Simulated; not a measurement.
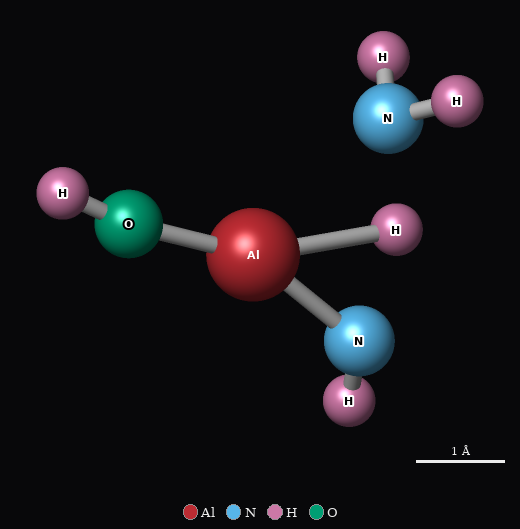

Fig. 1: The starting structure (ball-and-stick view, seen at a tilt). Sticks mark near contacts. Bond lengths as drawn: Al–H 1.90 Å, Al–N 1.74 Å, Al–O 1.64 Å, H–N 1.01 Å and H–O 0.95 Å.

Geometry relaxation of AlN2H5O

System: AlN2H5O.
Method: RKS B3LYP-D4/def2-mTZVP.

The input holds or restrains some coordinates. It belongs to a series of runs on one base structure; here: pulled along the bonds that form and break, towards end B.

### Input file
```yaml
crystal:
  periodic: [false, false, false]
  atoms:
    - { symbol: Al, position_ang: [-0.6553, 0.0307, -0.5394] }
    - { symbol: "N", position_ang: [1.1714, 0.387, 0.7055] }
    - { symbol: "N", position_ang: [-0.9845, -1.0188, 0.8102] }
    - { symbol: H, position_ang: [0.2654, -0.561, 1.0078] }
    - { symbol: O, position_ang: [-0.9051, 0.7659, -1.9839] }
    - { symbol: H, position_ang: [2.1001, 0.0405, 0.5203] }
    - { symbol: H, position_ang: [1.2068, 1.0568, 1.4568] }
    - { symbol: H, position_ang: [-1.2771, -1.9851, 0.8008] }
    - { symbol: H, position_ang: [-0.9217, 1.284, -2.7781] }
basis:
  gaussian: { orbitals: def2-mTZVP }
hamiltonian:
  xc: b3lyp
  dispersion: d4
relax:
  f_tol: 0.15
  max_steps: 25
  restrain:
    - { distance: [3, 1], at: 1.02, k: 30.0 }
    - { distance: [0, 1], at: 3.22, k: 30.0 }
    - { distance: [3, 2], at: 2.32, k: 30.0 }
```

Command:
```bash
dft run input.yaml --threads 2 --pin off --max-ram 3072MiB --backend cpu --events-out ev --progress --plain --runs-dir out
```

### The program's output
```
The last accepted step is kept in [file] (removed where the run ends without a failure and the disk answers)
Engine: dft, aarch64-unknown-linux-gnu
Functional definition: B3LYP
  parameter a0 = 0.2
  parameter ax = 0.72
  parameter ac = 0.81
  exchange = (1 - a0 - ax)*slater_x + ax*b88_x + a0*exact_x
  correlation = (1 - ac)*vwn_rpa_c + ac*lyp_c
951 factors; integrals over basis functions are off by at most 7.3e-4 eV
mean field evaluation 1: about -11686.7804 eV, gradient 1.1e2 eV
mean field evaluation 2: about -11618.0409 eV, gradient 1.8e2 eV
mean field evaluation 4: about -11707.2231 eV, gradient 2.5e1 eV
mean field evaluation 8: about -11708.3319 eV, gradient 5.3e-1 eV
mean field evaluation 16: about -11708.3608 eV, gradient 4.9e-5 eV
mean field -11708.36084184 eV, -430.2743247258 hartree, gradient 4.9e-5 eV, S^2 0.000000; 0 other end points of the search recorded, 0 dependent functions left out
the calculation of the forces begins
reference -11708.36109084 eV, -430.2743338762 hartree; 20, 20 occupied and 79, 79 virtual orbitals, 951 factors
relax step   1: F+E_penalty+E_count = -11708.57804001 eV  Δ(F+E_penalty+E_count) = +0.000e0 eV  max|allowed force component| = 1.980e0 eV/Å  E_restraint = 30.26306122 eV  max|allowed force component, restraints' pulls added| = 3.368e1 eV/Å  Δτ_max = 0.0000 Å  (28 SCF iters, accepted)
  distance H 3 - N 1 = 1.3457 Å
  distance Al 0 - N 1 = 2.2391 Å
  distance H 3 - N 2 = 1.3457 Å
these checks for a lower state are left out or cut short: starts, cluster_reference, orbital_swaps, neighbouring_geometries, increment
951 factors; integrals over basis functions are off by at most 9.8e-4 eV
mean field -11707.81875793 eV, -430.2544035093 hartree, gradient 7.0e-6 eV, S^2 0.000000; 0 other end points of the search recorded, 0 dependent functions left out
[... from here on the field's lines of each further geometry are left out, up to the last ...]
relax step   2: F+E_penalty+E_count = -11708.05818425 eV  Δ(F+E_penalty+E_count) = +5.199e-1 eV  max|allowed force component| = 4.871e0 eV/Å  E_restraint = 13.60585890 eV  max|allowed force component, restraints' pulls added| = 2.329e1 eV/Å  Δτ_max = 0.1950 Å  (38 SCF iters, accepted)
relax step   3: F+E_penalty+E_count = -11708.05403961 eV  Δ(F+E_penalty+E_count) = +4.145e-3 eV  max|allowed force component| = 3.386e0 eV/Å  E_restraint = 4.46914608 eV  max|allowed force component, restraints' pulls added| = 1.038e1 eV/Å  Δτ_max = 0.1949 Å  (32 SCF iters, accepted)
relax step   4: F+E_penalty+E_count = -11707.97720407 eV  Δ(F+E_penalty+E_count) = +7.684e-2 eV  max|allowed force component| = 1.559e0 eV/Å  E_restraint = 0.41746009 eV  max|allowed force component, restraints' pulls added| = 3.355e0 eV/Å  Δτ_max = 0.1949 Å  (32 SCF iters, accepted)
relax step   5: F+E_penalty+E_count = -11708.16159571 eV  Δ(F+E_penalty+E_count) = -1.844e-1 eV  max|allowed force component| = 1.969e0 eV/Å  E_restraint = 0.01762349 eV  max|allowed force component, restraints' pulls added| = 1.727e0 eV/Å  Δτ_max = 0.1948 Å  (32 SCF iters, accepted)
relax step   6: F+E_penalty+E_count = -11708.30365755 eV  Δ(F+E_penalty+E_count) = -1.421e-1 eV  max|allowed force component| = 1.013e0 eV/Å  E_restraint = 0.00637432 eV  max|allowed force component, restraints' pulls added| = 1.077e0 eV/Å  Δτ_max = 0.1945 Å  (32 SCF iters, accepted)
relax step   7: F+E_penalty+E_count = -11708.32562235 eV  Δ(F+E_penalty+E_count) = -2.196e-2 eV  max|allowed force component| = 5.296e-1 eV/Å  E_restraint = 0.00206367 eV  max|allowed force component, restraints' pulls added| = 5.611e-1 eV/Å  Δτ_max = 0.1203 Å  (31 SCF iters, accepted)
relax step   8: F+E_penalty+E_count = -11708.33742998 eV  Δ(F+E_penalty+E_count) = -1.181e-2 eV  max|allowed force component| = 6.813e-1 eV/Å  E_restraint = 0.00137923 eV  max|allowed force component, restraints' pulls added| = 6.813e-1 eV/Å  Δτ_max = 0.0278 Å  (33 SCF iters, accepted)
relax step   9: F+E_penalty+E_count = -11708.36882386 eV  Δ(F+E_penalty+E_count) = -3.139e-2 eV  max|allowed force component| = 1.345e0 eV/Å  E_restraint = 0.01803577 eV  max|allowed force component, restraints' pulls added| = 1.363e0 eV/Å  Δτ_max = 0.1975 Å  (38 SCF iters, accepted)
relax step  10: F+E_penalty+E_count = -11708.45936346 eV  Δ(F+E_penalty+E_count) = -9.054e-2 eV  max|allowed force component| = 6.508e-1 eV/Å  E_restraint = 0.00918378 eV  max|allowed force component, restraints' pulls added| = 6.477e-1 eV/Å  Δτ_max = 0.1995 Å  (31 SCF iters, accepted)
relax step  11: F+E_penalty+E_count = -11708.50529027 eV  Δ(F+E_penalty+E_count) = -4.593e-2 eV  max|allowed force component| = 7.605e-1 eV/Å  E_restraint = 0.00540491 eV  max|allowed force component, restraints' pulls added| = 4.598e-1 eV/Å  Δτ_max = 0.1999 Å  (32 SCF iters, accepted)
relax step  12: F+E_penalty+E_count = -11708.52054434 eV  Δ(F+E_penalty+E_count) = -1.525e-2 eV  max|allowed force component| = 4.241e-1 eV/Å  E_restraint = 0.00381787 eV  max|allowed force component, restraints' pulls added| = 4.158e-1 eV/Å  Δτ_max = 0.1998 Å  (32 SCF iters, accepted)
relax step  13: F+E_penalty+E_count = -11708.52513160 eV  Δ(F+E_penalty+E_count) = -4.587e-3 eV  max|allowed force component| = 4.805e-1 eV/Å  E_restraint = 0.00435459 eV  max|allowed force component, restraints' pulls added| = 1.504e-1 eV/Å  Δτ_max = 0.1168 Å  (31 SCF iters, accepted)
relax step  14: F+E_penalty+E_count = -11708.52696567 eV  Δ(F+E_penalty+E_count) = -1.834e-3 eV  max|allowed force component| = 4.768e-1 eV/Å  E_restraint = 0.00442246 eV  max|allowed force component, restraints' pulls added| = 2.416e-1 eV/Å  Δτ_max = 0.0205 Å  (34 SCF iters, accepted)
relax step  15: F+E_penalty+E_count = -11708.53326011 eV  Δ(F+E_penalty+E_count) = -6.294e-3 eV  max|allowed force component| = 4.853e-1 eV/Å  E_restraint = 0.00483873 eV  max|allowed force component, restraints' pulls added| = 2.728e-1 eV/Å  Δτ_max = 0.0971 Å  (32 SCF iters, accepted)
relax step  16: F+E_penalty+E_count = -11708.46711886 eV  Δ(F+E_penalty+E_count) = +6.614e-2 eV  max|allowed force component| = 1.825e0 eV/Å  E_restraint = 0.00476207 eV  max|allowed force component, restraints' pulls added| = 1.825e0 eV/Å  Δτ_max = 0.1951 Å  (33 SCF iters, rejected (line search))
the calculation of the forces begins
reference -11708.31859454 eV, -430.2727721658 hartree; 20, 20 occupied and 79, 79 virtual orbitals, 951 factors
relax step  17: F+E_penalty+E_count = -11708.53782753 eV  Δ(F+E_penalty+E_count) = -4.567e-3 eV  max|allowed force component| = 4.203e-1 eV/Å  E_restraint = 0.00439711 eV  max|allowed force component, restraints' pulls added| = 2.733e-2 eV/Å  Δτ_max = 0.0552 Å  (32 SCF iters, accepted)
  distance H 3 - N 1 = 1.0212 Å
  distance Al 0 - N 1 = 3.2030 Å
  distance H 3 - N 2 = 2.3210 Å
```

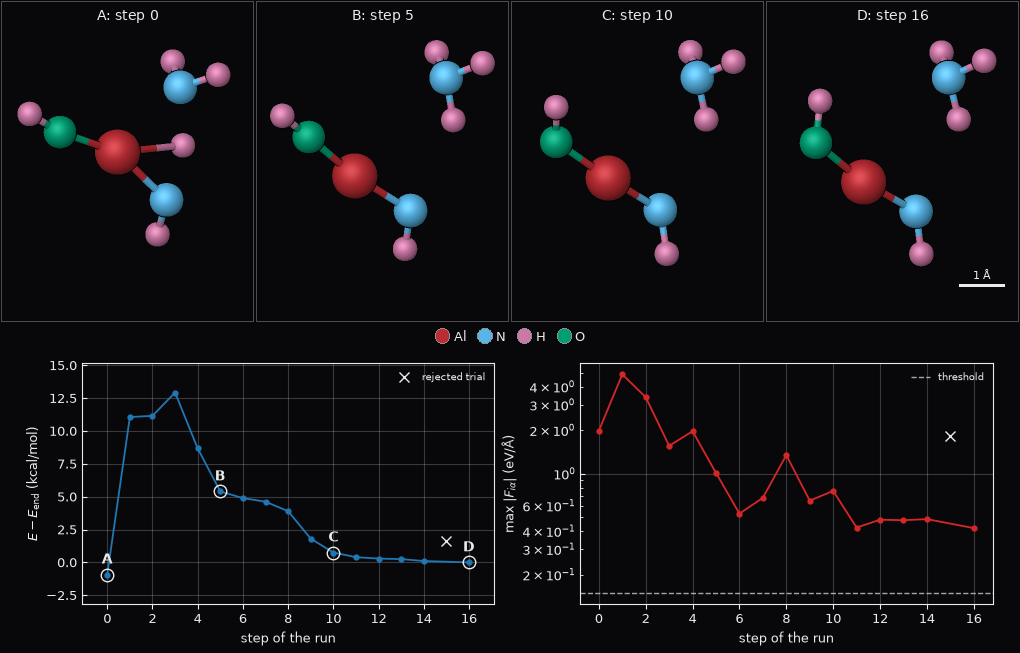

Fig. 2: Frames of the restrained relaxation (ball-and-stick view, seen at a tilt) above the curves, on which the letters mark them (the first geometry is step 0 here and step 1 in the log).

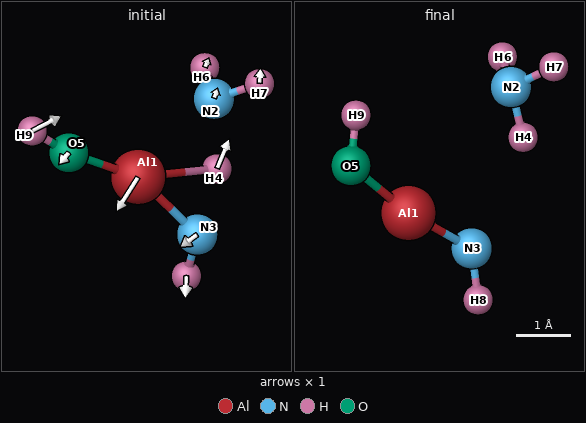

Fig. 3: Before (left) and after (right) the restrained relaxation, at one scale (ball-and-stick view, seen at a tilt). The white arrows give the displacements, at true length. The largest move after the best rigid fit is that of Al1, 0.80 Å. Largest moves by element: Al 0.80 Å, H 0.70 Å, N 0.46 Å, O 0.34 Å. Among the contacts that change: Al1–H4 1.895 → 2.879 Å, N2–H4 1.346 → 1.021 Å, Al1–N3 1.741 → 1.677 Å, Al1–O5 1.640 → 1.689 Å. New bonds form: N2–H4 (1.35 → 1.02 Å). Among the angles that change: Al1–O5–H9 170.1° → 122.1°, N3–Al1–O5 157.5° → 171.5°. The energy rises by 0.93 kcal/mol in 16 geometry steps. The largest force component goes from 2 to 0.42 eV/Å. The line search rejected the trial step at point 15 (counted from 0) and went back. (Atoms are counted from 1 in the order of the input.)

```
951 factors; integrals over basis functions are off by at most 9.8e-4 eV
mean field -11708.31834250 eV, -430.2727629037 hartree, gradient 2.6e-5 eV, S^2 0.000000; 1 other end points of the search recorded, 0 dependent functions left out
the calculation of the forces begins
reference -11708.31859454 eV, -430.2727721658 hartree; 20, 20 occupied and 79, 79 virtual orbitals, 951 factors
Total energy: -11708.53807957 eV, -430.2808380919 hartree
Atom 0 at    -1.266600    -0.374871    -0.862271 Å, force     0.420309     0.155837     0.244495 eV/Å
Atom 1 at     1.349103     0.523547     0.753227 Å, force    -0.380674    -0.101672    -0.286509 eV/Å
Atom 2 at    -1.157545    -1.327152     0.514259 Å, force    -0.006821     0.013064    -0.027174 eV/Å
Atom 3 at     0.774965    -0.216124     1.160811 Å, force    -0.002584    -0.023134     0.030056 eV/Å
Atom 4 at    -1.168789     0.694666    -2.166113 Å, force     0.003015    -0.012376     0.026865 eV/Å
Atom 5 at     2.277811     0.146626     0.591534 Å, force    -0.006350     0.006535     0.004738 eV/Å
Atom 6 at     1.431569     1.274014     1.431934 Å, force    -0.005930    -0.010731    -0.004957 eV/Å
Atom 7 at    -1.775277    -2.070557     0.817049 Å, force    -0.022490    -0.027331     0.016220 eV/Å
Atom 8 at    -0.465238     1.349851    -2.240429 Å, force     0.001525    -0.000192    -0.003733 eV/Å
Dipole moment:     0.226538     0.278576    -0.127468 e Å
```

### Trajectory as extended XYZ (Å, eV, eV/Å), 12 of the 17 frames kept, from step=1 to step=17
```
9
Properties=species:S:1:pos:R:3:forces:R:3 step=1 energy=-11708.57804
Al   -0.6553    0.0307   -0.5394    1.5099   0.1943   1.2512
N     1.1714    0.3870    0.7055   -1.9800  -0.6021  -0.9429
N    -0.9845   -1.0188    0.8102    0.7672   0.6355  -0.9332
H     0.2654   -0.5610    1.0078   -0.0436  -0.5279   0.7862
O    -0.9051    0.7659   -1.9839   -0.2940  -0.1415  -0.0757
H     2.1001    0.0405    0.5203    0.1336  -0.0176  -0.2503
H     1.2068    1.0568    1.4568    0.0206   0.3332   0.0767
H    -1.2771   -1.9851    0.8008   -0.1917  -0.0757   0.2202
H    -0.9217    1.2840   -2.7781    0.0780   0.2017  -0.1322
9
Properties=species:S:1:pos:R:3:forces:R:3 step=2 energy=-11708.05818
Al   -0.8074   -0.0167   -0.6106    0.7180  -1.5074   2.6107
N     1.2640    0.3746    0.8045   -4.8709  -2.3976  -1.4708
N    -1.1204   -1.0447    0.7693    1.2236   2.4600  -1.2595
H     0.4410   -0.4788    1.0289    1.6630   1.3309   0.2587
O    -0.9305    0.7646   -2.0125   -0.2460   0.1764  -0.4760
H     2.1364    0.0396    0.5244    1.6577  -0.3516  -0.2193
H     1.2249    1.0774    1.4814    0.4435   1.1596   1.1994
H    -1.2927   -2.0112    0.8011   -0.6579  -1.4259  -0.0173
H    -0.9153    1.2952   -2.7864    0.0690   0.5556  -0.6259
9
Properties=species:S:1:pos:R:3:forces:R:3 step=4 energy=-11707.97720
Al   -1.1097   -0.1574   -0.7398    0.2919  -1.2448   1.5592
N     1.4034    0.3517    0.9510   -1.4001  -0.1862  -1.1191
N    -1.3645   -1.0505    0.6841    0.2485   0.2988  -0.5187
H     0.7349   -0.3695    1.1105   -0.5223  -0.6606   0.4458
O    -0.9577    0.7715   -2.0503   -0.0258   0.3174  -0.3746
H     2.2407    0.0420    0.5167    0.8583   0.4387   0.2447
H     1.2679    1.1430    1.5374    0.7952   0.4370   0.2986
H    -1.3120   -2.0619    0.7973   -0.2503   0.1886  -0.1085
H    -0.9030    1.3311   -2.8067    0.0047   0.4112  -0.4275
9
Properties=species:S:1:pos:R:3:forces:R:3 step=5 energy=-11708.16160
Al   -1.1589   -0.2331   -0.8129    0.4725  -0.1700   0.5097
N     1.4329    0.4024    0.9430   -1.9685  -1.0199  -0.4771
N    -1.3083   -1.0635    0.6414   -0.0605  -1.1378   0.1113
H     0.8218   -0.3736    1.2743    0.5848   0.7436  -0.2982
O    -1.0195    0.7587   -2.1013   -0.0231   0.1774  -0.2779
H     2.3122    0.0658    0.5882    0.3638   0.3444   0.4627
H     1.3967    1.1770    1.5869    0.6857  -0.0393   0.0451
H    -1.4919   -2.0844    0.7259   -0.0318   1.0224  -0.0656
H    -0.9850    1.3507   -2.8454   -0.0230   0.0792  -0.0099
9
Properties=species:S:1:pos:R:3:forces:R:3 step=7 energy=-11708.32562
Al   -1.1345   -0.2995   -0.8774    0.4743   0.2647   0.3996
N     1.4263    0.4142    0.9359   -0.1791  -0.0191  -0.4060
N    -1.1369   -1.1641    0.5723    0.2695   0.3181  -0.2054
H     0.9011   -0.3482    1.3564   -0.1400  -0.0759  -0.0730
O    -1.0874    0.7446   -2.1458   -0.0044  -0.0214  -0.1223
H     2.3674    0.0889    0.7207   -0.1388   0.1129   0.1506
H     1.4776    1.1730    1.6077    0.1187  -0.0178  -0.0178
H    -1.7106   -1.9773    0.6981   -0.4045  -0.5296   0.1806
H    -1.1029    1.3683   -2.8677    0.0042  -0.0318   0.0936
9
Properties=species:S:1:pos:R:3:forces:R:3 step=8 energy=-11708.33743
Al   -1.1299   -0.2973   -0.8723    0.4637   0.3156   0.3091
N     1.4277    0.4224    0.9360   -0.1758  -0.0432  -0.4237
N    -1.1251   -1.1853    0.5591    0.4232   0.4776  -0.1714
H     0.8911   -0.3354    1.3508   -0.1321  -0.0881  -0.0600
O    -1.0954    0.7235   -2.1619   -0.0189  -0.2542   0.0530
H     2.3651    0.0842    0.7209   -0.1707   0.1281   0.1573
H     1.4878    1.1768    1.6120    0.1196  -0.0177  -0.0208
H    -1.7254   -1.9699    0.7029   -0.5304  -0.6813   0.2071
H    -1.0959    1.3812   -2.8475    0.0213   0.1632  -0.0505
9
Properties=species:S:1:pos:R:3:forces:R:3 step=10 energy=-11708.45936
Al   -1.1501   -0.3132   -0.8467    0.4554   0.0066   0.5727
N     1.4233    0.4793    0.8739   -0.3049  -0.2123  -0.2563
N    -1.0594   -1.3415    0.4919   -0.6508  -0.3509   0.1490
H     0.8461   -0.2687    1.2672    0.0250   0.0427  -0.0297
O    -1.1594    0.6086   -2.2231   -0.0121   0.4068  -0.6098
H     2.3584    0.1058    0.7203   -0.1343   0.0670   0.0206
H     1.4943    1.2224    1.5631   -0.0053  -0.0316  -0.0334
H    -1.8570   -1.9488    0.7559    0.6360   0.3915  -0.1601
H    -0.8963    1.4562   -2.6024   -0.0090  -0.3198   0.3469
9
Properties=species:S:1:pos:R:3:forces:R:3 step=11 energy=-11708.50529
Al   -1.1831   -0.3485   -0.8736    0.3993  -0.1722   0.7605
N     1.3936    0.4942    0.8287   -0.4163  -0.1282  -0.2631
N    -1.1130   -1.3284    0.5026   -0.1534   0.0697  -0.1606
H     0.8187   -0.2569    1.2157   -0.0043  -0.0019   0.0066
O    -1.1012    0.5907   -2.2513    0.0205   0.3484  -0.3754
H     2.3236    0.1244    0.6621    0.0223  -0.0055  -0.0082
H     1.4717    1.2266    1.5273   -0.0131   0.0005  -0.0100
H    -1.8236   -1.9867    0.8261    0.1788   0.1779  -0.1396
H    -0.7867    1.4848   -2.4377   -0.0338  -0.2888   0.1899
9
Properties=species:S:1:pos:R:3:forces:R:3 step=13 energy=-11708.52513
Al   -1.2062   -0.4015   -0.8769    0.3043   0.2209   0.2127
N     1.3609    0.5465    0.7875   -0.4805  -0.1806  -0.4209
N    -1.1509   -1.3347    0.5154    0.0532   0.0532  -0.0286
H     0.7701   -0.2018    1.1512   -0.0015  -0.0522   0.1204
O    -1.1288    0.6231   -2.2152   -0.0532  -0.1055   0.0182
H     2.2652    0.1496    0.5665    0.1246  -0.0544  -0.0154
H     1.4955    1.2346    1.5167   -0.0346   0.1041   0.0860
H    -1.8209   -2.0300    0.8220    0.0052  -0.0521   0.0158
H    -0.5849    1.4142   -2.2673    0.0826   0.0666   0.0118
9
Properties=species:S:1:pos:R:3:forces:R:3 step=14 energy=-11708.52697
Al   -1.2115   -0.3960   -0.8797    0.2930   0.0957   0.3419
N     1.3594    0.5432    0.7838   -0.4768  -0.1724  -0.4131
N    -1.1497   -1.3309    0.5138    0.0410   0.0760  -0.0735
H     0.7735   -0.2050    1.1549   -0.0193  -0.0626   0.1027
O    -1.1373    0.6286   -2.2163   -0.1377  -0.2021   0.0024
H     2.2669    0.1501    0.5697    0.1297  -0.0573  -0.0229
H     1.4881    1.2379    1.5076   -0.0303   0.1189   0.0901
H    -1.8156   -2.0305    0.8208    0.0087  -0.0378   0.0063
H    -0.5738    1.4025   -2.2546    0.1916   0.2416  -0.0339
9
Properties=species:S:1:pos:R:3:forces:R:3 step=16 energy=-11708.46712 accepted=F
Al   -1.3223   -0.3846   -0.8601    0.5829   0.2618   0.2704
N     1.3171    0.5140    0.7165   -0.4398  -0.0810  -0.1507
N    -1.1344   -1.3553    0.5017   -0.1352  -0.0004  -0.0826
H     0.7477   -0.1850    1.2014    0.0139   0.1024  -0.0882
O    -1.1885    0.7734   -2.0929    1.7612   0.9816  -0.1448
H     2.2392    0.1119    0.5829    0.0447   0.0557   0.0052
H     1.4080    1.3329    1.3150    0.0283  -0.1562  -0.0512
H    -1.7438   -2.1049    0.8071   -0.0313  -0.0670   0.0413
H    -0.3230    1.2975   -2.1716   -1.8246  -1.0970   0.2005
9
Properties=species:S:1:pos:R:3:forces:R:3 step=17 energy=-11708.53783
Al   -1.2666   -0.3749   -0.8623    0.4203   0.1558   0.2445
N     1.3491    0.5235    0.7532   -0.3807  -0.1017  -0.2865
N    -1.1575   -1.3272    0.5143   -0.0068   0.0131  -0.0272
H     0.7750   -0.2161    1.1608   -0.0026  -0.0231   0.0301
O    -1.1688    0.6947   -2.1661    0.0030  -0.0124   0.0269
H     2.2778    0.1466    0.5915   -0.0063   0.0065   0.0047
H     1.4316    1.2740    1.4319   -0.0059  -0.0107  -0.0050
H    -1.7753   -2.0706    0.8170   -0.0225  -0.0273   0.0162
H    -0.4652    1.3499   -2.2404    0.0015  -0.0002  -0.0037
```

### Results in brief

- outcome: converged under the restraints of the input
- total energy: −11708.5381 eV
- mean-field energy: −11708.3186 eV
- largest force (length of the vector) at the end, held atoms and coordinates included: 0.511 eV/Å
- hardware: 2 threads of Arm Neoverse V1, 24 GiB of memory available, shared host
- wall time: 37 s (CPU time 71 s)
- peak memory: 0.18 GiB
